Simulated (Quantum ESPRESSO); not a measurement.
**E(θ) between the sublattices of Cr**

Aim: the energy of Cr as two sets of moments turn from parallel to opposed.

Calculated with Quantum ESPRESSO 7.5; PBEsol; plane waves with GBRV 1.5 PBEsol potentials, no spin-orbit coupling.

## 1. Starting point

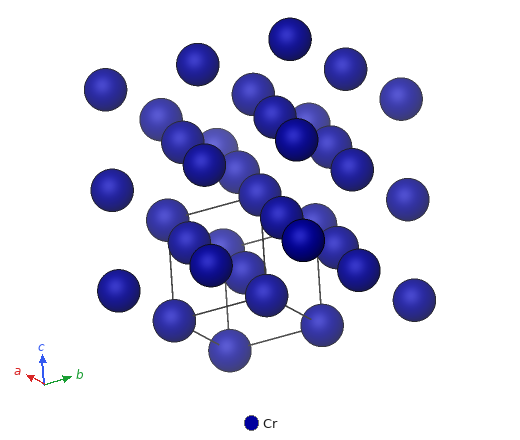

The starting structure, seen from a free direction (chromium blue). 2×2×2 cells are drawn. Some periodic images of atoms are drawn too.

Structure file:

```cif
data_structure
_symmetry_space_group_name_H-M 'Im-3m'
_symmetry_Int_Tables_number 229
_cell_length_a 2.9689
_cell_length_b 2.9689
_cell_length_c 2.9689
_cell_angle_alpha 90.000
_cell_angle_beta 90.000
_cell_angle_gamma 90.000
_cell_volume 26.17
loop_
_atom_site_label
_atom_site_type_symbol
_atom_site_symmetry_multiplicity
_atom_site_Wyckoff_symbol
_atom_site_fract_x
_atom_site_fract_y
_atom_site_fract_z
_atom_site_occupancy
Cr1 Cr 2 a 0.00000 0.00000 0.00000 1
```

The cell comes from Materials Project 2023-11-01, a database of computed structures, and need not be the stable phase.

The settings of this session are cheaper than careful work needs (see the inputs), so it shows what such settings give, not the properties of the crystal.

## 2. The collinear order that defines the sublattices

Typed as antiferro +-. 

pw.in

```
&CONTROL
  calculation = 'scf'
  prefix = 'pwscf'
  outdir = './tmp'
  pseudo_dir = './pseudo'
  disk_io = 'nowf'
/
&SYSTEM
  ibrav = 0
  nat = 2
  ntyp = 2
  ecutwfc = 34
  ecutrho = 238
  nbnd = 21
  occupations = 'smearing'
  smearing = 'fd'
  degauss = 0.00734986
  nspin = 2
  starting_magnetization(1) = 0.1786
  starting_magnetization(2) = -0.1786
/
&ELECTRONS
  conv_thr = 2d-08
  electron_maxstep = 150
  mixing_beta = 0.3
  diagonalization = 'paro'
/
ATOMIC_SPECIES
Cr1    51.9961 cr_pbesol_v1.5.uspp.F.UPF
Cr2    51.9961 cr_pbesol_v1.5.uspp.F.UPF
CELL_PARAMETERS angstrom
   2.9688993551    0.0000000000    0.0000000000
   0.0000000000    2.9688993551    0.0000000000
   0.0000000000    0.0000000000    2.9688993551
ATOMIC_POSITIONS crystal
Cr1     0.0000000000    0.0000000000    0.0000000000
Cr2     0.5000000000    0.5000000000    0.5000000000
K_POINTS automatic
4 4 4 0 0 0
```

Command:

```sh
$ OMP_NUM_THREADS=1 mpirun -n 2 pw.x -nk 2 -in pw.in > pw.out
```

The log of the run:

```text
Program PWSCF v.7.5 starts

     Message from routine setup:
     using ibrav=0 with symmetry is DISCOURAGED, use correct ibrav instead

     K-points division:     npool     =       2
     Subspace diagonalization in iterative solution of the eigenvalue problem:

     G-vector sticks info
     --------------------
     sticks:   dense  smooth     PW     G-vecs:    dense   smooth      PW
     Sum         593     341    113                11019     4729     925

     Using Slab Decomposition

     bravais-lattice index     =            0
     lattice parameter (alat)  =       5.6104  a.u.
     unit-cell volume          =     176.5969 (a.u.)^3
     number of atoms/cell      =            2
     number of atomic types    =            2
     number of electrons       =        28.00
     number of Kohn-Sham states=           21
     kinetic-energy cutoff     =      34.0000  Ry
     charge density cutoff     =     238.0000  Ry
     scf convergence threshold =      2.0E-08
     mixing beta               =       0.3000
     number of iterations used =            8  plain     mixing
     Exchange-correlation= SLA  PW   PSX  PSC
                           (   1   4  10   8   0   0   0)

     celldm(1)=   5.610407  celldm(2)=   0.000000  celldm(3)=   0.000000
     celldm(4)=   0.000000  celldm(5)=   0.000000  celldm(6)=   0.000000

     crystal axes: (cart. coord. in units of alat)
               a(1) = (   1.000000   0.000000   0.000000 )
               a(2) = (   0.000000   1.000000   0.000000 )
               a(3) = (   0.000000   0.000000   1.000000 )

     reciprocal axes: (cart. coord. in units 2 pi/alat)
               b(1) = (  1.000000  0.000000  0.000000 )
               b(2) = (  0.000000  1.000000  0.000000 )
               b(3) = (  0.000000  0.000000  1.000000 )

     PseudoPot. # 1 for Cr read from file:
     cr_pbesol_v1.5.uspp.F.UPF
     Pseudo is Ultrasoft + core correction, Zval = 14.0
     Generated by new atomic code, or converted to UPF format
     Using radial grid of  857 points,  6 beta functions with:
                l(1) =   0
                l(2) =   0
                l(3) =   1
                l(4) =   1
                l(5) =   2
                l(6) =   2
     Q(r) pseudized with  8 coefficients,  rinner =    0.950   0.950   0.950
                                                       0.950   0.950

     PseudoPot. # 2 for Cr read from file:
     cr_pbesol_v1.5.uspp.F.UPF
     Pseudo is Ultrasoft + core correction, Zval = 14.0
     Generated by new atomic code, or converted to UPF format
     Using radial grid of  857 points,  6 beta functions with:
                l(1) =   0
                l(2) =   0
                l(3) =   1
                l(4) =   1
                l(5) =   2
                l(6) =   2
     Q(r) pseudized with  8 coefficients,  rinner =    0.950   0.950   0.950
                                                       0.950   0.950

     atomic species   valence    mass     pseudopotential
     Cr1              14.00    51.99610     Cr( 1.00)
     Cr2              14.00    51.99610     Cr( 1.00)

     Starting magnetic structure
     atomic species   magnetization
     Cr1             0.179
     Cr2            -0.179

     48 Sym. Ops., with inversion, found

   Cartesian axes

     site n.     atom                  positions (alat units)
         1        Cr1    tau(   1) = (   0.0000000   0.0000000   0.0000000  )
         2        Cr2    tau(   2) = (   0.5000000   0.5000000   0.5000000  )

     number of k points=    10  Fermi-Dirac smearing, width (Ry)=  0.0073
                       cart. coord. in units 2pi/alat
        k(    1) = (   0.0000000   0.0000000   0.0000000), wk =   0.0156250
        k(    2) = (   0.0000000   0.0000000   0.2500000), wk =   0.0937500
        k(    3) = (   0.0000000   0.0000000  -0.5000000), wk =   0.0468750
        k(    4) = (   0.0000000   0.2500000   0.2500000), wk =   0.1875000
        k(    5) = (   0.0000000   0.2500000  -0.5000000), wk =   0.1875000
        [... 5 further k-points ...]

     Dense  grid:    11019 G-vectors     FFT dimensions: (  27,  27,  27)

     Smooth grid:     4729 G-vectors     FFT dimensions: (  24,  24,  24)

     Check: negative core charge=   -0.000020
     Generating pointlists ...
     new r_m :   0.3572 (alat units)  2.0042 (a.u.) for type    1
     new r_m :   0.3572 (alat units)  2.0042 (a.u.) for type    2

     Initial potential from superposition of free atoms

     starting charge      26.0000, renormalised to      28.0000

     negative rho (up, down):  1.651E-03 1.143E-03
     Starting wfcs are   20 randomized atomic wfcs +    1 random wfcs

     Self-consistent Calculation

     iteration #  1     ecut=    34.00 Ry     beta= 0.30
     ParO style diagonalization
     ethr =  1.00E-02,  avg # of iterations =  5.3

     negative rho (up, down):  1.770E-03 1.690E-03

     total energy              =    -350.16425866 Ry
     estimated scf accuracy    <       4.63274242 Ry

     total magnetization       =     0.00 Bohr mag/cell
     absolute magnetization    =     2.04 Bohr mag/cell

     iteration #  2     ecut=    34.00 Ry     beta= 0.30
     ParO style diagonalization
     ethr =  1.00E-02,  avg # of iterations =  3.9

     negative rho (up, down):  1.315E-03 2.021E-03

     total energy              =    -350.72978245 Ry
     estimated scf accuracy    <       0.10962501 Ry

     total magnetization       =     0.00 Bohr mag/cell
     absolute magnetization    =     3.37 Bohr mag/cell

     iteration #  3     ecut=    34.00 Ry     beta= 0.30
     ParO style diagonalization
     ethr =  3.92E-04,  avg # of iterations =  3.6

     negative rho (up, down):  4.459E-04 2.372E-03

     total energy              =    -350.75260513 Ry
     estimated scf accuracy    <       0.01119523 Ry

     total magnetization       =    -0.00 Bohr mag/cell
     absolute magnetization    =     3.59 Bohr mag/cell

     [... further iterations left out ...]

     iteration #  9     ecut=    34.00 Ry     beta= 0.30
     ParO style diagonalization
     ethr =  1.90E-07,  avg # of iterations =  4.1

     negative rho (up, down):  3.430E-04 2.374E-03

     total energy              =    -350.75688671 Ry
     estimated scf accuracy    <       0.00003958 Ry

     total magnetization       =     0.00 Bohr mag/cell
     absolute magnetization    =     3.12 Bohr mag/cell

     iteration # 10     ecut=    34.00 Ry     beta= 0.30
     ParO style diagonalization
     ethr =  1.41E-07,  avg # of iterations =  3.2

     negative rho (up, down):  3.332E-04 2.382E-03

     total energy              =    -350.75690916 Ry
     estimated scf accuracy    <       0.00000660 Ry

     total magnetization       =    -0.00 Bohr mag/cell
     absolute magnetization    =     3.07 Bohr mag/cell

     iteration # 11     ecut=    34.00 Ry     beta= 0.30
     ParO style diagonalization
     ethr =  2.36E-08,  avg # of iterations =  3.8

     negative rho (up, down):  3.276E-04 2.386E-03

     total energy              =    -350.75691200 Ry
     estimated scf accuracy    <       0.00000006 Ry

     total magnetization       =     0.00 Bohr mag/cell
     absolute magnetization    =     3.09 Bohr mag/cell

     iteration # 12     ecut=    34.00 Ry     beta= 0.30
     ParO style diagonalization
     ethr =  2.04E-10,  avg # of iterations =  4.9

     negative rho (up, down):  3.276E-04 2.385E-03

     Magnetic moment per site  (integrated on atomic sphere of radius R)
     atom   1 (R=0.357)  charge= 12.3264  magn=  1.4517
     atom   2 (R=0.357)  charge= 12.3275  magn= -1.4519

     End of self-consistent calculation

     [... lines left out ...]
     the Fermi energy is    17.0450 ev

!    total energy              =    -350.75691354 Ry
     estimated scf accuracy    <       0.00000002 Ry
     smearing contrib. (-TS)   =      -0.00262863 Ry
     internal energy E=F+TS    =    -350.75428490 Ry

     The total energy is F=E-TS. E is the sum of the following terms:
     one-electron contribution =    -130.96765254 Ry
     hartree contribution      =      78.81729903 Ry
     xc contribution           =     -44.33011568 Ry
     ewald contribution        =    -254.27381571 Ry

     total magnetization       =    -0.00 Bohr mag/cell
     absolute magnetization    =     3.10 Bohr mag/cell

     convergence has been achieved in  12 iterations

=------------------------------------------------------------------------------=
   JOB DONE.
=------------------------------------------------------------------------------=
```

Elapsed: 4.8 s, on 2 MPI ranks of Arm Neoverse V2, shared host; peak memory 0.14 GiB; 9.5 s of CPU time.

Spin moment in the atom's sphere by atom:

```
atom  spin moment in the atom's sphere (μB)
 Cr1                                   1.45
 Cr2                                  -1.45
```

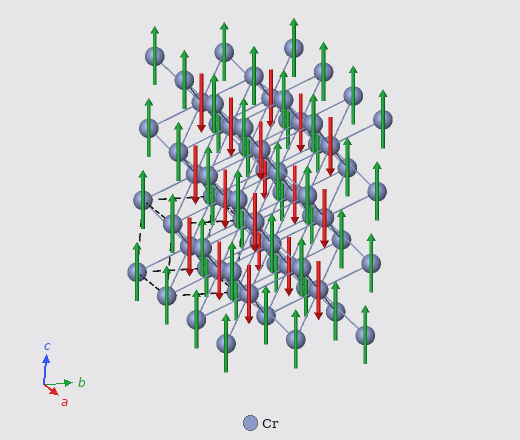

Spin moment in the atom's sphere as arrows, the longest 1.45 μB. Up and down stand for the sign. Arrows give size and sign along the axis of quantisation, drawn up and down the page. The two directions have two colours. 3×2×3 cells are drawn. Some periodic images of atoms are drawn too.

This step gave:

```yaml
smearing_term_ts: 0.03576 eV
magnetization: 0 μB
absolute_magnetization: 3.097 μB
final_state: antiferromagnetic
```

## 3. Angle 180°, no penalty

The two sets tilt by half the angle to either side of z. A collinear state is stationary and needs no penalty.

Edit pw.in of step 2 so:

```diff
@@ -13,3 +13,3 @@
   ecutrho = 238
-  nbnd = 21
+  nbnd = 42
   occupations = 'smearing'
@@ -17,5 +17,9 @@
   degauss = 0.00734986
-  nspin = 2
-  starting_magnetization(1) = 0.1786
-  starting_magnetization(2) = -0.1786
+  noncolin = .true.
+  starting_magnetization(1) = 0.1036
+  angle1(1) = 90
+  angle2(1) = 0
+  starting_magnetization(2) = 0.1036
+  angle1(2) = 90
+  angle2(2) = 180
 /
```

The log of the run:

```text
[banner, memory and clock lines left out]
Program PWSCF v.7.5 starts

     Fixed quantization axis for GGA:     1.000000    0.000000    0.000000
     Message from routine setup:
     using ibrav=0 with symmetry is DISCOURAGED, use correct ibrav instead

     bravais-lattice index     =            0
     lattice parameter (alat)  =       5.6104  a.u.
     unit-cell volume          =     176.5969 (a.u.)^3
     number of atoms/cell      =            2
     number of atomic types    =            2
     number of electrons       =        28.00
     number of Kohn-Sham states=           42
     kinetic-energy cutoff     =      34.0000  Ry
     charge density cutoff     =     238.0000  Ry
     scf convergence threshold =      2.0E-08
     mixing beta               =       0.3000
     number of iterations used =            8  plain     mixing
     Exchange-correlation= SLA  PW   PSX  PSC
                           (   1   4  10   8   0   0   0)
     Noncollinear calculation without spin-orbit

     [... lines left out ...]
     PseudoPot. # 1 for Cr read from file:
     cr_pbesol_v1.5.uspp.F.UPF
     Pseudo is Ultrasoft + core correction, Zval = 14.0

     PseudoPot. # 2 for Cr read from file:
     cr_pbesol_v1.5.uspp.F.UPF
     Pseudo is Ultrasoft + core correction, Zval = 14.0

     atomic species   valence    mass     pseudopotential
     Cr1              14.00    51.99610     Cr( 1.00)
     Cr2              14.00    51.99610     Cr( 1.00)

     16 Sym. Ops., with inversion, found

   Cartesian axes

     site n.     atom                  positions (alat units)
         1        Cr1    tau(   1) = (   0.0000000   0.0000000   0.0000000  )
         2        Cr2    tau(   2) = (   0.5000000   0.5000000   0.5000000  )

     number of k points=    18  Fermi-Dirac smearing, width (Ry)=  0.0073

     Dense  grid:    11019 G-vectors     FFT dimensions: (  27,  27,  27)

     Smooth grid:     4729 G-vectors     FFT dimensions: (  24,  24,  24)

     Check: negative core charge=   -0.000020
     Generating pointlists ...
     new r_m :   0.3572 (alat units)  2.0042 (a.u.) for type    1
     new r_m :   0.3572 (alat units)  2.0042 (a.u.) for type    2

     Initial potential from superposition of free atoms

     starting charge      26.0000, renormalised to      28.0000

     negative rho (up, down):  2.794E-03 0.000E+00

     atom number    1 relative position :    0.0000   0.0000   0.0000
     charge :    12.759714  (integrated on a sphere of radius 0.357)
     magnetization :          1.262494    0.000000    0.000000
     magnetization/charge:    0.098944    0.000000    0.000000
     polar coord.: r, theta, phi [deg] :     1.262494   90.000000    0.000000

     atom number    2 relative position :    0.5000   0.5000   0.5000
     charge :    12.760911  (integrated on a sphere of radius 0.357)
     magnetization :         -1.262578    0.000000    0.000000
     magnetization/charge:   -0.098941    0.000000    0.000000
     polar coord.: r, theta, phi [deg] :     1.262578   90.000000  180.000000

     Starting wfcs are   40 randomized atomic wfcs +    2 random wfcs

     Self-consistent Calculation

     iteration #  1     ecut=    34.00 Ry     beta= 0.30
     ParO style diagonalization
     ethr =  1.00E-02,  avg # of iterations =  5.7

     negative rho (up, down):  3.484E-03 0.000E+00

     total energy              =    -350.15214989 Ry
     estimated scf accuracy    <       4.68081874 Ry

     total magnetization       =    -0.00     0.00     0.00 Bohr mag/cell
     absolute magnetization    =     1.20 Bohr mag/cell

     [... further iterations left out ...]

     iteration # 14     ecut=    34.00 Ry     beta= 0.30
     ParO style diagonalization
     ethr =  1.31E-10,  avg # of iterations =  4.4

     negative rho (up, down):  2.713E-03 0.000E+00

     atom number    1 relative position :    0.0000   0.0000   0.0000
     charge :    12.326269  (integrated on a sphere of radius 0.357)
     magnetization :          1.450936   -0.000000    0.000000
     magnetization/charge:    0.117711   -0.000000    0.000000
     polar coord.: r, theta, phi [deg] :     1.450936   90.000000   -0.000000

     atom number    2 relative position :    0.5000   0.5000   0.5000
     charge :    12.327510  (integrated on a sphere of radius 0.357)
     magnetization :         -1.451112   -0.000000    0.000000
     magnetization/charge:   -0.117713   -0.000000    0.000000
     polar coord.: r, theta, phi [deg] :     1.451112   90.000000 -180.000000

     End of self-consistent calculation

     [... lines left out ...]
     the Fermi energy is    17.0448 ev

!    total energy              =    -350.75691356 Ry
     estimated scf accuracy    <          5.0E-10 Ry
     smearing contrib. (-TS)   =      -0.00262923 Ry
     internal energy E=F+TS    =    -350.75428433 Ry

     The total energy is F=E-TS. E is the sum of the following terms:
     one-electron contribution =    -130.96689455 Ry
     hartree contribution      =      78.81629027 Ry
     xc contribution           =     -44.32986434 Ry
     ewald contribution        =    -254.27381571 Ry

     total magnetization       =    -0.00     0.00     0.00 Bohr mag/cell
     absolute magnetization    =     3.10 Bohr mag/cell

     convergence has been achieved in  14 iterations
```

Elapsed: 19 s, on 2 MPI ranks; peak memory 0.16 GiB.

Spin moment in the atom's sphere by atom:

```
atom  x (μB)  y (μB)  z (μB)  size
 Cr1    1.45    0.00    0.00  1.45
 Cr2   -1.45    0.00    0.00  1.45
```

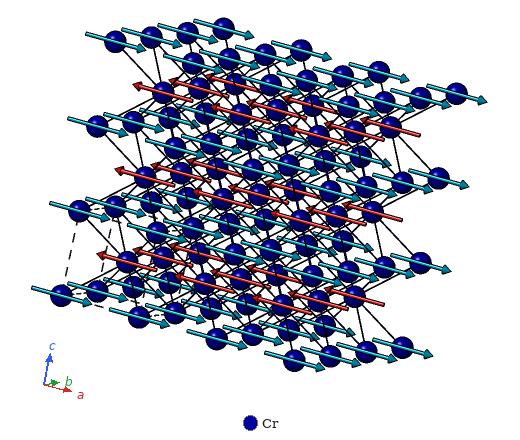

Spin moment in the atom's sphere as arrows, the longest 1.45 μB. The two directions have two colours. 3×3×3 cells are drawn. Some periodic images of atoms are drawn too.

Numbers from this step:

| Property | Result |
| --- | --- |
| smearing term TS | 0.03577 eV |
| magnetization | 0, 0, 0 μB |
| absolute magnetization | 3.095 μB |
| final state | antiferromagnetic |

## 4. Angle 160°, lambda 1 Ry

A penalty pulls the polar angle of each moment to the typed one; its size and its azimuth are free.

Edit pw.in of step 3 so:

```diff
@@ -19,7 +19,9 @@
   starting_magnetization(1) = 0.1036
-  angle1(1) = 90
+  angle1(1) = 80
   angle2(1) = 0
   starting_magnetization(2) = 0.1036
-  angle1(2) = 90
+  angle1(2) = 80
   angle2(2) = 180
+  constrained_magnetization = 'atomic direction'
+  lambda = 1
 /
```

The log of the run:

```text
     [... lines left out ...]
Program PWSCF v.7.5 starts
     [... lines left out ...]
     number of atoms/cell      =            2
     [... lines left out ...]
     number of electrons       =        28.00
     number of Kohn-Sham states=           42
     kinetic-energy cutoff     =      34.0000  Ry
     charge density cutoff     =     238.0000  Ry
     scf convergence threshold =      2.0E-08
     [... lines left out ...]
     Noncollinear calculation without spin-orbit
     [... lines left out ...]
      4 Sym. Ops., with inversion, found
     [... lines left out ...]
     number of k points=    30  Fermi-Dirac smearing, width (Ry)=  0.0073
     [... lines left out ...]
     iteration # 21     ecut=    34.00 Ry     beta= 0.30
     [... lines left out ...]
     constraint energy (Ry) =      0.00014701
     atom number    1 relative position :    0.0000   0.0000   0.0000
     [... lines left out ...]
     magnetization :          1.299141    0.000000    0.217492
     [... lines left out ...]
     atom number    2 relative position :    0.5000   0.5000   0.5000
     [... lines left out ...]
     magnetization :         -1.297743   -0.000000    0.217151
     [... lines left out ...]
     the Fermi energy is    16.9107 ev
!    total energy              =    -350.75382998 Ry
     estimated scf accuracy    <          9.4E-09 Ry
     smearing contrib. (-TS)   =      -0.00274548 Ry
     [... lines left out ...]
     total magnetization       =    -0.00    -0.00     0.43 Bohr mag/cell
     absolute magnetization    =     2.80 Bohr mag/cell
     [... lines left out ...]
     convergence has been achieved in  21 iterations
```

It took 51 s on 2 MPI ranks; peak memory 0.17 GiB; 1.7 min of CPU time.

Spin moment in the atom's sphere by atom:

```
atom  x (μB)  y (μB)  z (μB)  size
 Cr1    1.30    0.00    0.22  1.32
 Cr2   -1.30    0.00    0.22  1.32
```

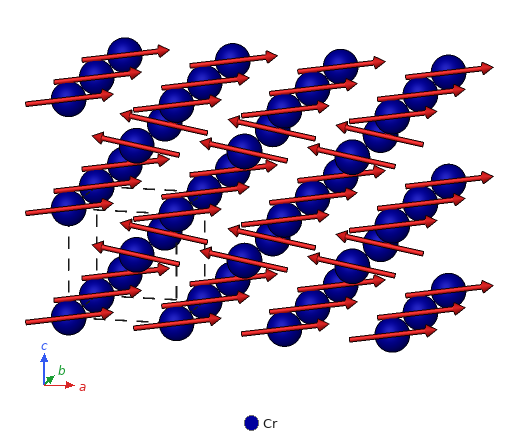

Spin moment in the atom's sphere as arrows, the longest 1.32 μB. 3×2×2 cells are drawn. Some periodic images of atoms are drawn too.

Numbers from this step:

```yaml
smearing_term_ts: 0.03735 eV
magnetization: -0.001, 0, 0.433 μB
absolute_magnetization: 2.804 μB
penalty_energy: 2.000 meV
final_state: non-collinear
```

[end of part 1 of 2]

[Logs and program files are shortened in this print: banners, set-up blocks, solver, clock and traceback lines can be left out without a mark of their own.]

[Logs are printed without paths, hosts, clocks, repeated set-up lines and the standing remarks that a program may print on its own settings, such as how far it seeks lower states.]

[Hosts, paths, dates, database ids (printed as entryN), source tags and the programs' standing remarks are cut or masked in the printed files.]

[Where a cell is said to come from a database of computed structures, the database is the Materials Project.]
